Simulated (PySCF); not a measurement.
# Run report: Ba, atomic calculation

System: Ba, configuration 1s2 2s2 2p6 3s2 3p6 3d10 4s2 4p6 4d10 5s2 5p6 6s1 7s1, multiplicity 3.
Method: unrestricted B3LYP, aug-cc-pVQZ-X2C, spin-free X2C-1e, Gaussian nucleus (PySCF).

**The input**
```python
from pyscf import gto, scf, dft, mp, cc
import basis_set_exchange as bse
mol = gto.M(atom="Ba 0 0 0", charge=0, spin=2, symmetry="D2h",
            basis=gto.basis.parse(bse.get_basis("aug-cc-pVQZ-X2C", elements=["Ba"], fmt="nwchem")),
            nucmod="G")
mf = dft.UKS(mol, xc="B3LYP").sfx2c1e()
mf.irrep_nelec = {'Ag': (11, 9), 'B1g': (2, 2), 'B2g': (2, 2), 'B3g': (2, 2), 'B1u': (4, 4), 'B2u': (4, 4), 'B3u': (4, 4)}
mf.kernel()
```

The script is an equivalent of what the driver set up; the driver started from orbitals of its own, so the log can be shorter than this script's would be, and it computed the properties (radii, ⟨L²⟩, response) afterwards. It held the occupations shell by shell, which the script's counts by irreducible representation don't always enforce.

**The program's output (extracts)**
```
damping factor = 0
level_shift factor = 0
DIIS = <class 'pyscf.scf.diis.CDIIS'>
diis_start_cycle = 1
diis_space = 10
diis_damp = 0
SCF conv_tol = 1e-09
SCF conv_tol_grad = None
number electrons alpha = 29  beta = 27
XC functionals = B3LYP
    P. J. Stephens, F. J. Devlin, C. F. Chabalowski, and M. J. Frisch.,  J. Phys. Chem. 98, 11623 (1994)
cycle= 1 E= -8134.72746117345  delta_E= -0.00361  |g|= 0.00621  |ddm|=  5.5
cycle= 2 E= -8134.72754416593  delta_E= -8.3e-05  |g|= 0.00178  |ddm|= 0.531
cycle= 3 E= -8134.72755111011  delta_E= -6.94e-06  |g|= 0.000369  |ddm|= 0.16
cycle= 4 E= -8134.72755235683  delta_E= -1.25e-06  |g|= 8.84e-05  |ddm|= 0.0662
cycle= 5 E= -8134.72755251483  delta_E= -1.58e-07  |g|= 9.79e-06  |ddm|= 0.0289
cycle= 6 E= -8134.72755251589  delta_E= -1.07e-09  |g|= 1.49e-06  |ddm|= 0.00207
cycle= 7 E= -8134.72755251592  delta_E= -3.18e-11  |g|= 1.06e-07  |ddm|= 0.000811
converged SCF energy = -8134.72755251592  <S^2> = 2.0000895  2S+1 = 3.0000597
```

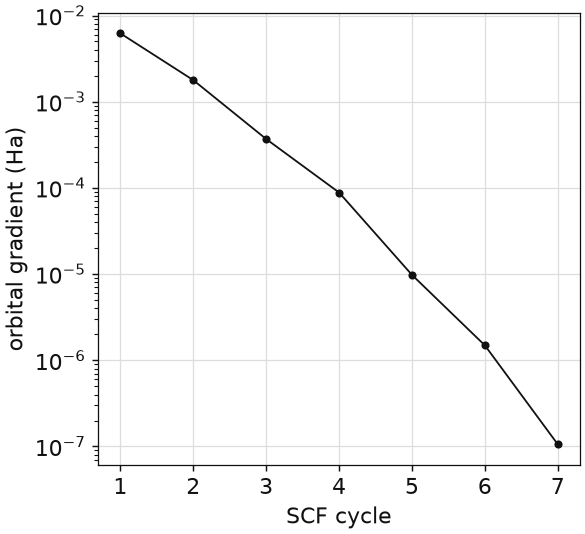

**Figure 1.** Convergence: orbital gradient against the SCF cycle. The residual falls at every step. It goes from 0.0062 to 1.1×10⁻⁷ in 7 steps.

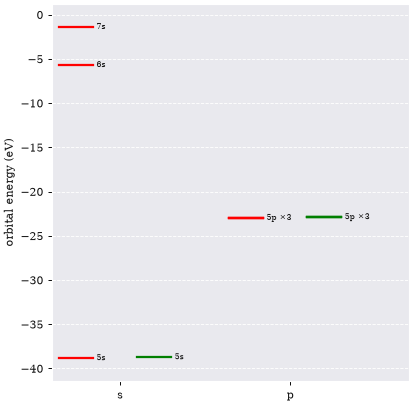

**Figure 2.** Orbital energies of the mean field, from the top down to −38.8 eV, by angular momentum, α spin at the left of each column and β at the right; ×n counts the orbitals under one label. Empty levels that the record names by l alone aren't drawn. The highest filled orbital is 7s α at −1.38 eV, the lowest empty one s β at −4.30 eV.

**Summary**

```
      quantity                      value
       outcome                  converged
  total energy         −8134.7276 hartree
          ⟨S²⟩                      2.000
SCF iterations                          7
      hardware  1 CPU thread, shared host
      CPU time      3 s (integrals apart)
```

**Notes**

The driver held the occupations shell by shell, and empty d and p levels lie below the filled 7s. The script shown fixes the counts by irreducible representation only, so by itself it can fall to another configuration. This is not the ground configuration of the species.
